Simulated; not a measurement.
# Ba on Mo(110): change of the work function, part 2 of 4

How does Ba on the hollow site change the work function of Mo(110) as the layer fills?

Plane-wave DFT, PBE, built-in PAW.

So far, work function, upper face (eV): step 2 (the clean slab) 4.60.

**3. The covered slab, k-mesh 4×4×1, coverage 0.111 ML**

System of this step: Ba/Mo(110). The cell holds 37 atoms: 36 Mo and 1 Ba. Its edges and angles: a = 8.184 Å, b = 8.184 Å, c = 28.109 Å, α = 90.0°, β = 90.0°, γ = 70.5°. Vacuum lies along c.

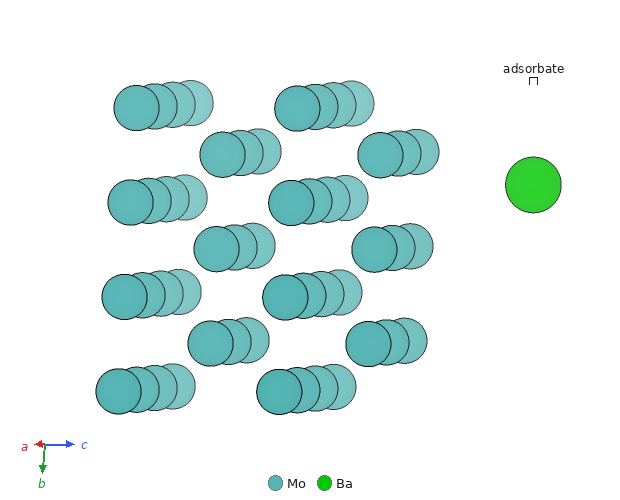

The cell of this step (molybdenum teal, barium green). Some periodic images of atoms are drawn too.

The clean slab as it ended is repeated in the plane and the adsorbate is set on one face; the cell's size fixes the coverage, and the k-mesh shrinks with it to keep the sampling density about even. Adsorbate and upper layers relax, since the dipole depends on the height.

Input file input.yaml:

```yaml
crystal:
  lattice:
    - [6.6821590821, -4.725, 0.0]
    - [6.6821590821, 4.725, 0.0]
    - [0.0, 0.0, 28.1090205161]
  atoms:
    - { symbol: Mo, position: [0.0, 0.0, 0.3201819144] }
    - { symbol: Mo, position: [0.1666666667, 0.1666666667, 0.3994228954] }
    - { symbol: Mo, position: [0.0, 0.0, 0.4794548464] }
    - { symbol: Mo, position: [0.1666666667, 0.1666666667, 0.5558058434] }
    - { symbol: Mo, position: [0.0, 0.3333333333, 0.3201819144] }
    - { symbol: Mo, position: [0.1666666667, 0.5, 0.3994228954] }
    - { symbol: Mo, position: [0.0, 0.3333333333, 0.4794548464] }
    - { symbol: Mo, position: [0.1666666667, 0.5, 0.5558058434] }
    - { symbol: Mo, position: [0.0, 0.6666666667, 0.3201819144] }
    - { symbol: Mo, position: [0.1666666667, 0.8333333333, 0.3994228954] }
    - { symbol: Mo, position: [0.0, 0.6666666667, 0.4794548464] }
    - { symbol: Mo, position: [0.1666666667, 0.8333333333, 0.5558058434] }
    - { symbol: Mo, position: [0.3333333333, 0.0, 0.3201819144] }
    - { symbol: Mo, position: [0.5, 0.1666666667, 0.3994228954] }
    - { symbol: Mo, position: [0.3333333333, 0.0, 0.4794548464] }
    - { symbol: Mo, position: [0.5, 0.1666666667, 0.5558058434] }
    - { symbol: Mo, position: [0.3333333333, 0.3333333333, 0.3201819144] }
    - { symbol: Mo, position: [0.5, 0.5, 0.3994228954] }
    - { symbol: Mo, position: [0.3333333333, 0.3333333333, 0.4794548464] }
    - { symbol: Mo, position: [0.5, 0.5, 0.5558058434] }
    - { symbol: Mo, position: [0.3333333333, 0.6666666667, 0.3201819144] }
    - { symbol: Mo, position: [0.5, 0.8333333333, 0.3994228954] }
    - { symbol: Mo, position: [0.3333333333, 0.6666666667, 0.4794548464] }
    - { symbol: Mo, position: [0.5, 0.8333333333, 0.5558058434] }
    - { symbol: Mo, position: [0.6666666667, 0.0, 0.3201819144] }
    - { symbol: Mo, position: [0.8333333333, 0.1666666667, 0.3994228954] }
    - { symbol: Mo, position: [0.6666666667, 0.0, 0.4794548464] }
    - { symbol: Mo, position: [0.8333333333, 0.1666666667, 0.5558058434] }
    - { symbol: Mo, position: [0.6666666667, 0.3333333333, 0.3201819144] }
    - { symbol: Mo, position: [0.8333333333, 0.5, 0.3994228954] }
    - { symbol: Mo, position: [0.6666666667, 0.3333333333, 0.4794548464] }
    - { symbol: Mo, position: [0.8333333333, 0.5, 0.5558058434] }
    - { symbol: Mo, position: [0.6666666667, 0.6666666667, 0.3201819144] }
    - { symbol: Mo, position: [0.8333333333, 0.8333333333, 0.3994228954] }
    - { symbol: Mo, position: [0.6666666667, 0.6666666667, 0.4794548464] }
    - { symbol: Mo, position: [0.8333333333, 0.8333333333, 0.5558058434] }
    - { symbol: Ba, position: [0.28, 0.28, 0.6798180856] }
kpoints:
  mp_grid: { grid: [4, 4, 1] }
hamiltonian:
  xc: pbe
scf:
  occupations: { method: fermi_dirac, width: 0.1 }
  convergence: { dr2_threshold: 1.0e-08 }
efield:
  axis: 3
  dipole_correction: true
  ramp_position: 0.97
  ramp_width: 0.06
relax:
  f_tol: 0.02
  max_steps: 60
  constraints:
    - { sites: [0, 1, 4, 5, 8, 9, 12, 13, 16, 17, 20, 21, 24, 25, 28, 29, 32, 33] }
output:
  write_potential: true
  write_density: true
  volumetric_format: npy
```

Run with:

```console
dft run input.yaml --threads 4 --pin off --max-ram 16384MiB --backend cpu --events-out ev --progress --plain --runs-dir out
```

Numbers of over 12 decimals in the logs are rounded to 6 here.

The log of the run:

```text
[...]
Crystal: 37 atoms, lattice volume = 1774.984 Å³
Basis set: ecut = 420 eV, 34781 PW (Γ), exchange–correlation on 120×120×384 points (8 copies of the dense FFT grid, shifted against one another)
Bands: 309, of which v1, the nominal top of the filled ones, is band 257 counted from 1 (256 counted from 0)
Symmetry: 2 space group operations
[...]
k-points: 7 of 16 (time reversal used)
[...]
SCF iter   1: F=—  HF=-184345.877864 eV  |F-HF|=—  |Δ(HF+E_count)|=         —  Δρ=6.51e-3  dr2=3.36e1  ethr=1.77e-3  p=1.285 e·Å  D=1.31e-1 V/Å  ΔV_dip=-3.68 eV  dr2_dipole=2.52e1  V_vac-E_F(+/−)=1.32/5.00 eV  ⟨swp⟩=11.6  Hψ=12179  notcnv=0
[...]
SCF iter  12: F=-184345.327452 eV  HF=-184345.327452 eV  |F-HF|=5.38e-9  |Δ(HF+E_count)|=   1.37e-9  Δρ=3.63e-7  dr2=6.61e-9  ethr=1.95e-12  p=0.932 e·Å  D=9.50e-2 V/Å  ΔV_dip=-2.67 eV  dr2_dipole=3.17e-10  V_vac-E_F(+/−)=1.99/4.66 eV  ⟨swp⟩=11.6  Hψ=16268  notcnv=0
SCF 1 converged in 12 iterations: F = -184345.327452 eV  dr2 = 6.61e-9
[...]
relax step   1: F+E_penalty+E_count = -184345.32745247 eV  Δ(F+E_penalty+E_count) = +0.000e0 eV  max|allowed force component| = 1.557e0 eV/Å  Δτ_max = 0.0000 Å  (12 SCF iters, accepted)
[...]
SCF iter   1: F=—  HF=-184345.678064 eV  |F-HF|=—  |Δ(HF+E_count)|=         —  Δρ=2.38e-3  dr2=5.22e-1  ethr=7.43e-5  p=0.932 e·Å  D=9.50e-2 V/Å  ΔV_dip=-2.67 eV  dr2_dipole=1.25e-1  V_vac-E_F(+/−)=2.00/4.67 eV  ⟨swp⟩=2.0  Hψ=7533  notcnv=0
[...]
eigensolver tolerance schedule calibrated: the retry pair's looser diagonalisation under-reported the residual by θ = 0.27 (0.17/decade); ethr = c·dr2/N_el runs at the constant in force after the calibration composes with the one it found (an armed cap, an earlier calibration), c = 3.6e-2
[...]
SCF iter   2: F=—  HF=-184345.652905 eV  |F-HF|=—  |Δ(HF+E_count)|=   2.52e-2  Δρ=1.06e-3  dr2=6.52e-2  ethr=3.69e-5  p=0.949 e·Å  D=9.67e-2 V/Å  ΔV_dip=-2.72 eV  dr2_dipole=5.78e-5  V_vac-E_F(+/−)=1.94/4.66 eV  ⟨swp⟩=2.4  Hψ=3349  notcnv=0
[...]
SCF iter  10: F=-184345.649188 eV  HF=-184345.649188 eV  |F-HF|=3.49e-10  |Δ(HF+E_count)|=   6.78e-9  Δρ=1.95e-7  dr2=1.82e-9  ethr=1.00e-12  p=0.962 e·Å  D=9.80e-2 V/Å  ΔV_dip=-2.76 eV  dr2_dipole=2.92e-12  V_vac-E_F(+/−)=1.90/4.66 eV  ⟨swp⟩=11.3  Hψ=14377  notcnv=0
SCF 2 converged in 10 iterations: F = -184345.649188 eV  dr2 = 1.82e-9
relax step   2: F+E_penalty+E_count = -184345.64918773 eV  Δ(F+E_penalty+E_count) = -3.217e-1 eV  max|allowed force component| = 1.367e0 eV/Å  Δτ_max = 0.1949 Å  (10 SCF iters, accepted)
SCF iter   1: F=—  HF=-184345.919044 eV  |F-HF|=—  |Δ(HF+E_count)|=         —  Δρ=2.42e-3  dr2=9.40e-1  ethr=8.73e-4  p=0.962 e·Å  D=9.80e-2 V/Å  ΔV_dip=-2.76 eV  dr2_dipole=2.67e-1  V_vac-E_F(+/−)=1.92/4.67 eV  ⟨swp⟩=6.4  Hψ=5031  notcnv=0
[...]
SCF iter  10: F=-184345.885171 eV  HF=-184345.885171 eV  |F-HF|=7.51e-9  |Δ(HF+E_count)|=   6.49e-9  Δρ=2.54e-7  dr2=1.63e-9  ethr=1.95e-12  p=0.940 e·Å  D=9.58e-2 V/Å  ΔV_dip=-2.69 eV  dr2_dipole=1.13e-11  V_vac-E_F(+/−)=1.96/4.66 eV  ⟨swp⟩=10.9  Hψ=15651  notcnv=0
SCF 3 converged in 10 iterations: F = -184345.885171 eV  dr2 = 1.63e-9
[...]
relax step   3: F+E_penalty+E_count = -184345.88517133 eV  Δ(F+E_penalty+E_count) = -2.360e-1 eV  max|allowed force component| = 8.430e-1 eV/Å  Δτ_max = 0.1939 Å  (10 SCF iters, accepted)
[...]
relax step   4: F+E_penalty+E_count = -184345.99170711 eV  Δ(F+E_penalty+E_count) = -1.065e-1 eV  max|allowed force component| = 1.530e-1 eV/Å  Δτ_max = 0.1987 Å  (10 SCF iters, accepted)
[...]
relax step   5: F+E_penalty+E_count = -184346.01315412 eV  Δ(F+E_penalty+E_count) = -2.145e-2 eV  max|allowed force component| = 1.397e-1 eV/Å  Δτ_max = 0.2000 Å  (10 SCF iters, accepted)
[...]
relax step   6: F+E_penalty+E_count = -184346.02496413 eV  Δ(F+E_penalty+E_count) = -1.181e-2 eV  max|allowed force component| = 2.286e-1 eV/Å  Δτ_max = 0.1787 Å  (10 SCF iters, accepted)
[...]
relax step   7: F+E_penalty+E_count = -184346.03845044 eV  Δ(F+E_penalty+E_count) = -1.349e-2 eV  max|allowed force component| = 2.877e-2 eV/Å  Δτ_max = 0.2000 Å  (10 SCF iters, accepted)
[...]
relax step   8: F+E_penalty+E_count = -184346.04059367 eV  Δ(F+E_penalty+E_count) = -2.143e-3 eV  max|allowed force component| = 1.713e-2 eV/Å  Δτ_max = 0.1084 Å  (9 SCF iters, accepted)
SCF iter   1: F=—  HF=-184346.037896 eV  |F-HF|=—  |Δ(HF+E_count)|=         —  Δρ=3.54e-4  dr2=6.77e-3  ethr=1.51e-5  p=0.871 e·Å  D=8.88e-2 V/Å  ΔV_dip=-2.50 eV  dr2_dipole=3.64e-4  V_vac-E_F(+/−)=2.17/4.67 eV  ⟨swp⟩=4.4  Hψ=4496  notcnv=0
[...]
SCF iter   8: F=-184346.040838 eV  HF=-184346.040838 eV  |F-HF|=3.90e-9  |Δ(HF+E_count)|=   2.76e-8  Δρ=3.27e-7  dr2=8.84e-9  ethr=1.95e-12  p=0.872 e·Å  D=8.89e-2 V/Å  ΔV_dip=-2.50 eV  dr2_dipole=2.36e-9  V_vac-E_F(+/−)=2.17/4.67 eV  ⟨swp⟩=8.3  Hψ=17922  notcnv=0
SCF 9 converged in 8 iterations: F = -184346.040838 eV  dr2 = 8.84e-9
relax step   9: F+E_penalty+E_count = -184346.04083815 eV  Δ(F+E_penalty+E_count) = -2.445e-4 eV  max|allowed force component| = 9.205e-3 eV/Å  Δτ_max = 0.0484 Å  (8 SCF iters, accepted)
NSCF: frozen V_eff on 7 k-points
[...]
SCF converged after 8 iterations
Free energy (F): -184346.040838 eV
[...]
Internal energy: -184344.974818 eV  (E = F + TS)
E sigma→0 (E₀):  -184345.507828 eV
Entropy (-TS):   -1.066021 eV (-28.811 meV/atom)
Fermi energy:    4.742118 eV
Dipole field:    D = 0.088869 V/Å  (p = 0.871728 e·Å, saw-weighted, corrected)
Work function:   Φ+ = 2.1699 eV   Φ− = 4.6679 eV
[...]
--- Forces (eV/Å), atoms counted from 1 ---
  atom   1  Mo    -0.01389146    -0.00000000     0.50832176
  atom   2  Mo    -0.03780242    -0.00000000    -0.51436258
  atom   3  Mo    -0.00431793    -0.00000000    -0.00022779
  atom   4  Mo    -0.00017572    -0.00000000    -0.00113463
  atom   5  Mo     0.00164099     0.00275521     0.50295497
  atom   6  Mo     0.00057985    -0.01327047    -0.49924413
  atom   7  Mo    -0.00001802     0.00317783    -0.00120565
  atom   8  Mo     0.00231164     0.00219025    -0.00130511
  atom   9  Mo    -0.00010825     0.00378621     0.51532387
  atom  10  Mo    -0.01830225    -0.01351697    -0.49722733
  atom  11  Mo    -0.00202628    -0.00377464    -0.00206109
  atom  12  Mo     0.00050715     0.00146428     0.00127029
  atom  13  Mo     0.00164099    -0.00275521     0.50295497
  atom  14  Mo     0.00057985     0.01327047    -0.49924413
  atom  15  Mo    -0.00001802    -0.00317783    -0.00120565
  atom  16  Mo     0.00231164    -0.00219025    -0.00130511
  atom  17  Mo    -0.00004788     0.00000000     0.49275196
  atom  18  Mo     0.04052041     0.00000000    -0.51575892
  atom  19  Mo    -0.00483451     0.00000000     0.00146884
  atom  20  Mo     0.00079913     0.00000000    -0.00168117
  atom  21  Mo    -0.00177982     0.00299155     0.50298847
  atom  22  Mo     0.02079483     0.01323685    -0.49722071
  atom  23  Mo    -0.00206845     0.00920461     0.00179613
  atom  24  Mo     0.00160390    -0.00138944     0.00120071
  atom  25  Mo    -0.00010825    -0.00378621     0.51532387
  atom  26  Mo    -0.01830225     0.01351697    -0.49722733
  atom  27  Mo    -0.00202628     0.00377464    -0.00206109
  atom  28  Mo     0.00050715    -0.00146428     0.00127029
  atom  29  Mo    -0.00177982    -0.00299155     0.50298847
  atom  30  Mo     0.02079483    -0.01323685    -0.49722071
  atom  31  Mo    -0.00206845    -0.00920461     0.00179613
  atom  32  Mo     0.00160390     0.00138944     0.00120071
  atom  33  Mo     0.01390280     0.00000000     0.50817650
  atom  34  Mo     0.00127962     0.00000000    -0.53527844
  atom  35  Mo    -0.00125044     0.00000000    -0.00180169
  atom  36  Mo     0.00023884     0.00000000     0.00037341
  atom  37  Ba    -0.00069828     0.00000000     0.00466048
  max |Σ_I F_I| component: 4.86e-5 eV/Å
--- Band table (eV; the first three rows and the last of 7) ---
  k-point 0: bands = [... 253 lower, 4.5335, 4.5720, 4.8163, 4.8308, 5.0772, 5.0908, 5.1376, 5.3325, ... 48 higher]
  k-point 1: bands = [... 253 lower, 4.6571, 4.7110, 4.8904, 4.9473, 4.9797, 5.0390, 5.0646, 5.1272, ... 48 higher]
  k-point 2: bands = [... 253 lower, 4.5686, 4.5767, 4.7110, 4.7612, 4.7975, 4.8094, 4.8394, 5.0423, ... 48 higher]
  k-point 6: bands = [... 253 lower, 4.2645, 4.2789, 4.3199, 4.3456, 4.4238, 4.4623, 4.4692, 4.5567, ... 48 higher]
--- Relaxed structure (9 steps of the walk, 9 accepted, 0 SCFs on fresh bases) ---
  F+E_penalty+E_count = -184346.04083815 eV   max|allowed force component| = 9.205e-3 eV/Å
  atoms:
    - { symbol: Mo, position: [0.0, 0.0, 0.320182] }
    - { symbol: Mo, position: [0.1666666667, 0.1666666667, 0.399423] }
    - { symbol: Mo, position: [3.467288190295131e-5, 3.467288190295131e-5, 0.479528] }
    - { symbol: Mo, position: [0.166528, 0.166528, 0.556376] }
    - { symbol: Mo, position: [0.0, 0.333333, 0.320182] }
    - { symbol: Mo, position: [0.166667, 0.5, 0.399423] }
    - { symbol: Mo, position: [-0.00126165, 0.333217, 0.479063] }
    - { symbol: Mo, position: [0.164704, 0.501945, 0.555303] }
    - { symbol: Mo, position: [-5.551115123125783e-17, 0.666667, 0.320182] }
    - { symbol: Mo, position: [0.166667, 0.8333333333, 0.399423] }
    - { symbol: Mo, position: [-9.267143745822493e-5, 0.666817, 0.479418] }
    - { symbol: Mo, position: [0.168064, 0.833174, 0.556986] }
    - { symbol: Mo, position: [0.333333, 0.0, 0.320182] }
    - { symbol: Mo, position: [0.5, 0.166667, 0.399423] }
    - { symbol: Mo, position: [0.333217, -0.00126165, 0.479063] }
    - { symbol: Mo, position: [0.501945, 0.164704, 0.555303] }
    - { symbol: Mo, position: [0.333333, 0.333333, 0.320182] }
    - { symbol: Mo, position: [0.5, 0.5, 0.399423] }
    - { symbol: Mo, position: [0.333363, 0.333363, 0.478684] }
    - { symbol: Mo, position: [0.500167, 0.500167, 0.556364] }
    - { symbol: Mo, position: [0.3333333333, 0.666667, 0.320182] }
    - { symbol: Mo, position: [0.500000, 0.833333, 0.399423] }
    - { symbol: Mo, position: [0.333530, 0.667929, 0.479052] }
    - { symbol: Mo, position: [0.498619, 0.833486, 0.556992] }
    - { symbol: Mo, position: [0.666667, -5.551115123125783e-17, 0.320182] }
    - { symbol: Mo, position: [0.8333333333, 0.166667, 0.399423] }
    - { symbol: Mo, position: [0.666817, -9.267143745822493e-5, 0.479418] }
    - { symbol: Mo, position: [0.833174, 0.168064, 0.556986] }
    - { symbol: Mo, position: [0.666667, 0.3333333333, 0.320182] }
    - { symbol: Mo, position: [0.833333, 0.500000, 0.399423] }
    - { symbol: Mo, position: [0.667929, 0.333530, 0.479052] }
    - { symbol: Mo, position: [0.833486, 0.498619, 0.556992] }
    - { symbol: Mo, position: [0.6666666667, 0.6666666667, 0.320182] }
    - { symbol: Mo, position: [0.8333333333, 0.8333333333, 0.399423] }
    - { symbol: Mo, position: [0.666699, 0.666699, 0.479533] }
    - { symbol: Mo, position: [0.833351, 0.833351, 0.556254] }
    - { symbol: Ba, position: [0.333589, 0.333589, 0.656245] }
```

It took 29 min on 4 threads of Arm Neoverse V1, shared host; peak memory 9.9 GiB; 2 h of CPU time.

Relaxation path:

| step | energy less that of the first step (eV) | largest force component (eV/Å) |
| --- | --- | --- |
| 1 | 0.0000 | 1.5573 |
| 2 | -0.3217 | 1.3675 |
| 3 | -0.5577 | 0.8430 |
| 4 | -0.6643 | 0.1530 |
| 5 | -0.6857 | 0.1397 |
| 6 | -0.6975 | 0.2286 |
| 7 | -0.7110 | 0.0288 |
| 8 | -0.7131 | 0.0171 |
| 9 | -0.7134 | 0.0092 |

The run keeps the 2 symmetry operations that it works with, so distortions that break them were not tested.

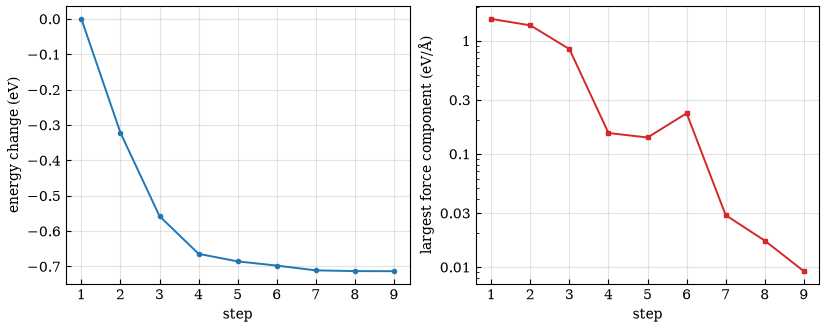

Energy and largest force along the relaxation.

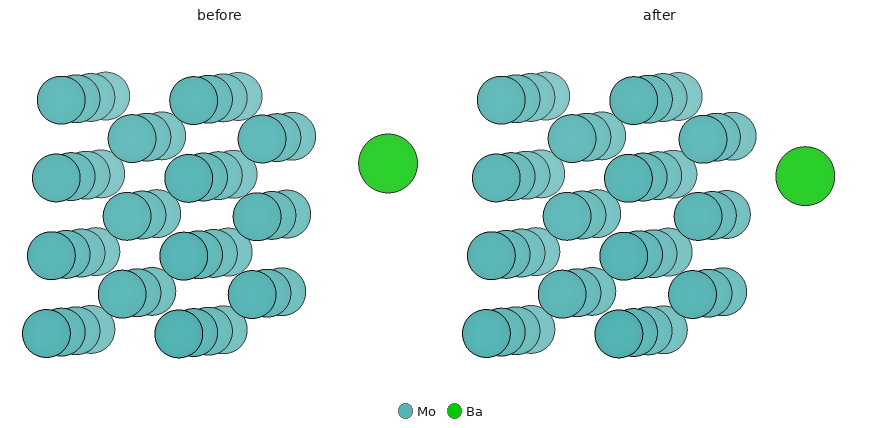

The structure before and after the relaxation, drawn at the same scale.

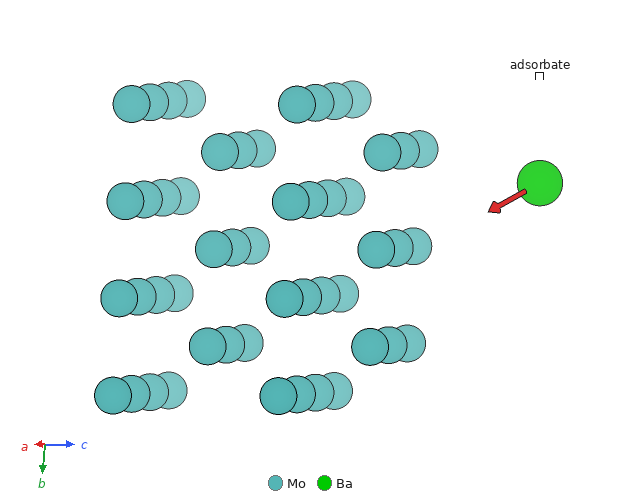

Displacements in the relaxation, exaggerated; the longest in the cell stands for 0.98 Å. Some periodic images of atoms are drawn too.

The atoms that moved most (Å):

| atom | dx | dy | dz | length |
| --- | --- | --- | --- | --- |
| Ba37 | 0.716 | 0.000 | -0.663 | 0.976 |
| Mo24 | -0.008 | 0.007 | 0.033 | 0.035 |
| Mo32 | -0.008 | -0.007 | 0.033 | 0.035 |
| Mo12 | 0.008 | -0.007 | 0.033 | 0.035 |
| Mo28 | 0.008 | 0.007 | 0.033 | 0.035 |
| Mo16 | 0.000 | -0.018 | -0.014 | 0.023 |
| Mo8 | 0.000 | 0.018 | -0.014 | 0.023 |
| Mo19 | 0.000 | 0.000 | -0.022 | 0.022 |

The relaxed structure:

```xyz
37
Lattice="6.6822 -4.7250 0.0000 6.6822 4.7250 0.0000 0.0000 0.0000 28.1090" Properties=species:S:1:pos:R:3
Mo    0.0000    0.0000    9.0000
Mo    2.2274    0.0000   11.2274
Mo    0.0005    0.0000   13.4791
Mo    2.2255    0.0000   15.6392
Mo    2.2274    1.5750    9.0000
Mo    4.4548    1.5750   11.2274
Mo    2.2182    1.5804   13.4660
Mo    4.4546    1.5935   15.6090
Mo    4.4548    3.1500    9.0000
Mo    6.6822    3.1500   11.2274
Mo    4.4552    3.1511   13.4760
Mo    6.6904    3.1426   15.6563
Mo    2.2274   -1.5750    9.0000
Mo    4.4548   -1.5750   11.2274
Mo    2.2182   -1.5804   13.4660
Mo    4.4546   -1.5935   15.6090
Mo    4.4548    0.0000    9.0000
Mo    6.6822    0.0000   11.2274
Mo    4.4552    0.0000   13.4553
Mo    6.6844    0.0000   15.6389
Mo    6.6822    1.5750    9.0000
Mo    8.9095    1.5750   11.2274
Mo    6.6919    1.5800   13.4657
Mo    8.9013    1.5822   15.6565
Mo    4.4548   -3.1500    9.0000
Mo    6.6822   -3.1500   11.2274
Mo    4.4552   -3.1511   13.4760
Mo    6.6904   -3.1426   15.6563
Mo    6.6822   -1.5750    9.0000
Mo    8.9095   -1.5750   11.2274
Mo    6.6919   -1.5800   13.4657
Mo    8.9013   -1.5822   15.6565
Mo    8.9095    0.0000    9.0000
Mo   11.1369    0.0000   11.2274
Mo    8.9100    0.0000   13.4792
Mo   11.1372    0.0000   15.6357
Ba    4.4582    0.0000   18.4464
```

This step gave:

```
energy at zero smearing        : -184345.5078 eV
work function, upper face      : 2.170 eV
work function, lower face      : 4.668 eV
dipole along the normal        : 0.8717 e·Å
step between the vacuum levels : -2.498 eV
```

Running mean over 2.227 Å of the planar mean; the ramp of the sawtooth is left out. The electron's electrostatic potential energy less the Fermi level by z:

| z (Å) | electron's electrostatic potential energy less the Fermi level (eV) |
| --- | --- |
| 4 | 4.67 |
| 5 | 4.66 |
| 6 | 4.53 |
| 7 | 3.18 |
| 8 | -5.99 |
| 9 | -12.4 |
| 10 | -12.7 |
| 11 | -12.9 |
| 12 | -12.8 |
| 13 | -12.8 |
| 14 | -13.2 |
| 15 | -13.1 |
| 16 | -11.6 |
| 17 | -2.55 |
| 18 | 1.16 |
| 19 | 0.896 |
| 20 | 1.65 |
| 21 | 2.09 |
| 22 | 2.16 |
| 23 | 2.17 |
| 24 | 2.17 |
| 25 | 2.17 |

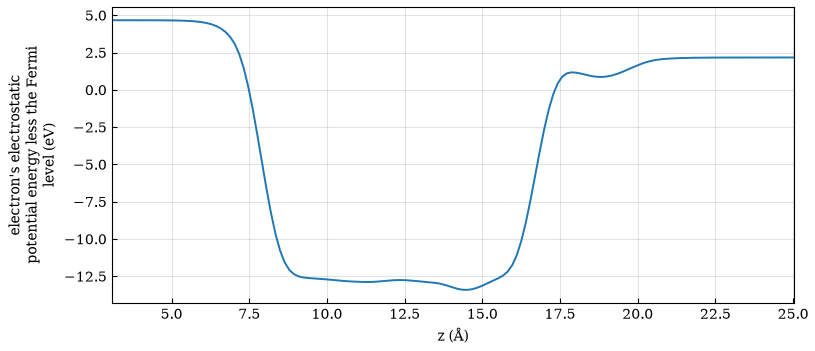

Electron's electrostatic potential energy less the Fermi level against z.

The relaxation took 9 steps and lowered the energy by 0.71 eV; the largest force on the free atoms ends at 0.0092 eV/Å.

The covered face has 2.17 eV, -2.43 eV against the clean one; the bare back face has moved by -0.03 eV, a measure of how thin the slab is.

[end of part 2 of 4]

[Logs are printed without paths, hosts, clocks, repeated set-up lines and the standing remarks that a program may print on its own settings, such as how far it seeks lower states.]

[Hosts, paths, dates, database ids (printed as entryN), source tags and the programs' standing remarks are cut or masked in the printed files.]

[Maps of the electrostatic potential energy from the program leave out the sawtooth potential of an applied field or a dipole correction, so their vacuum need not be flat; planar profiles and work functions include it.]
